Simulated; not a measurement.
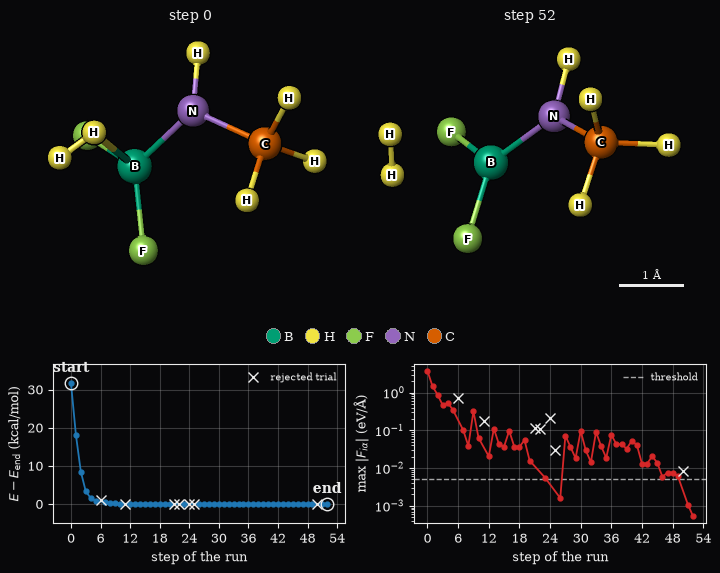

First and last geometry of a relaxation of CH6BF2N (started from a transition state, displaced along its imaginary mode), with the history of the run. Style: ball-and-stick. Shown at a tilt.

Computed with RKS PBE0-D4/def2-TZVP. (force threshold 0.005 eV/Å; at most 200 steps)

### Did the run converge, and what did it change?

It converged. After 45 accepted moves (52 points after the start) the energy has fallen by 31.7 kcal/mol. Largest force component: 3.8 eV/Å at the start, 0.00053 eV/Å at the end. The line search rejected the trial steps at points 6, 11, 21, 22, 24, 25, 50 of the run, counted from 0. The forces were under the threshold at step 26 (counted from 0), but the run went on from there. The largest move after the best rigid fit is that of an H atom, 1.49 Å. By element the largest moves are H 1.49 Å, F 0.70 Å, N 0.67 Å, B 0.60 Å, C 0.11 Å. Some distances before and after: B–H 1.538 → 3.557 Å, B–H 1.675 → 3.188 Å, H–H 0.687 → 0.746 Å, B–N 1.437 → 1.390 Å. Bond angles that change, for instance: B–N–C 121.1° → 126.1°, B–N–H 115.0° → 118.0°. Cost: 2.2 min on 4 threads of Arm Neoverse V1, with other jobs on the host.

```json
{"step": "0", "E − E(0), kcal/mol": "0.00", "largest force component, eV/Å": "3.7653", "note": ""}
{"step": "1", "E − E(0), kcal/mol": "-13.56", "largest force component, eV/Å": "1.4605", "note": ""}
{"step": "2", "E − E(0), kcal/mol": "-23.23", "largest force component, eV/Å": "0.8694", "note": ""}
{"step": "3", "E − E(0), kcal/mol": "-28.37", "largest force component, eV/Å": "0.4587", "note": ""}
{"step": "4", "E − E(0), kcal/mol": "-30.14", "largest force component, eV/Å": "0.5349", "note": ""}
{"step": "5", "E − E(0), kcal/mol": "-30.85", "largest force component, eV/Å": "0.3445", "note": ""}
{"step": "6", "E − E(0), kcal/mol": "-30.69", "largest force component, eV/Å": "0.7038", "note": "rejected"}
{"step": "7", "E − E(0), kcal/mol": "-31.24", "largest force component, eV/Å": "0.1014", "note": ""}
{"step": "8", "E − E(0), kcal/mol": "-31.45", "largest force component, eV/Å": "0.0387", "note": ""}
{"step": "9", "E − E(0), kcal/mol": "-31.50", "largest force component, eV/Å": "0.3204", "note": ""}
{"step": "10", "E − E(0), kcal/mol": "-31.64", "largest force component, eV/Å": "0.0633", "note": ""}
{"step": "12", "E − E(0), kcal/mol": "-31.65", "largest force component, eV/Å": "0.0205", "note": ""}
{"step": "14", "E − E(0), kcal/mol": "-31.67", "largest force component, eV/Å": "0.0429", "note": ""}
{"step": "17", "E − E(0), kcal/mol": "-31.68", "largest force component, eV/Å": "0.0369", "note": ""}
{"step": "19", "E − E(0), kcal/mol": "-31.68", "largest force component, eV/Å": "0.0551", "note": ""}
{"step": "21", "E − E(0), kcal/mol": "-31.68", "largest force component, eV/Å": "0.1145", "note": "rejected"}
{"step": "23", "E − E(0), kcal/mol": "-31.68", "largest force component, eV/Å": "0.0056", "note": ""}
{"step": "25", "E − E(0), kcal/mol": "-31.68", "largest force component, eV/Å": "0.0309", "note": "rejected"}
{"step": "28", "E − E(0), kcal/mol": "-31.69", "largest force component, eV/Å": "0.0363", "note": ""}
{"step": "30", "E − E(0), kcal/mol": "-31.69", "largest force component, eV/Å": "0.0959", "note": ""}
{"step": "32", "E − E(0), kcal/mol": "-31.69", "largest force component, eV/Å": "0.0144", "note": ""}
{"step": "34", "E − E(0), kcal/mol": "-31.70", "largest force component, eV/Å": "0.0382", "note": ""}
{"step": "37", "E − E(0), kcal/mol": "-31.71", "largest force component, eV/Å": "0.0427", "note": ""}
{"step": "39", "E − E(0), kcal/mol": "-31.72", "largest force component, eV/Å": "0.0328", "note": ""}
{"step": "41", "E − E(0), kcal/mol": "-31.72", "largest force component, eV/Å": "0.0409", "note": ""}
{"step": "43", "E − E(0), kcal/mol": "-31.73", "largest force component, eV/Å": "0.0130", "note": ""}
{"step": "45", "E − E(0), kcal/mol": "-31.73", "largest force component, eV/Å": "0.0138", "note": ""}
{"step": "48", "E − E(0), kcal/mol": "-31.73", "largest force component, eV/Å": "0.0076", "note": ""}
{"step": "50", "E − E(0), kcal/mol": "-31.73", "largest force component, eV/Å": "0.0084", "note": "rejected"}
{"step": "52", "E − E(0), kcal/mol": "-31.73", "largest force component, eV/Å": "0.0005", "note": ""}
```
